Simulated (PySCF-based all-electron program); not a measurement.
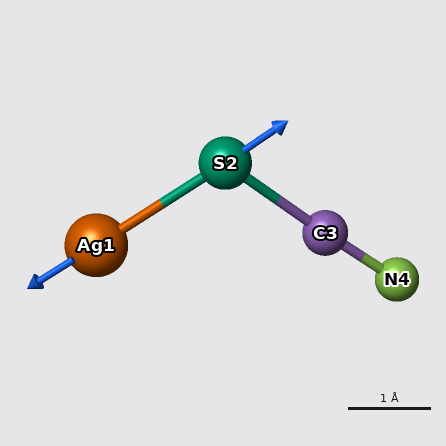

Arrows show the forces on the atoms, 0.1 Å of arrow for 1 eV/Å; forces under a tenth of the largest aren't drawn. The species is neutral and a spin singlet. Level of theory: PBE, all-electron, scalar-relativistic (Koelling-Harmon), large uncontracted Gaussian sets (PySCF-based all-electron program).

Q: Which bond do the forces act along most?

A: Ag1–S2, now 1.972 Å: the forces push its atoms apart, so a first step downhill lengthens it.

List the force components in the frame of the picture (x right, y up, z towards the viewer), in eV/Å.

```
atom     Fx     Fy     Fz
 Ag1  −5.70  −3.57  −2.08
  S2   5.47   3.70   2.20
  C3  −0.06   0.00   0.00
  N4   0.30  −0.12  −0.12
```
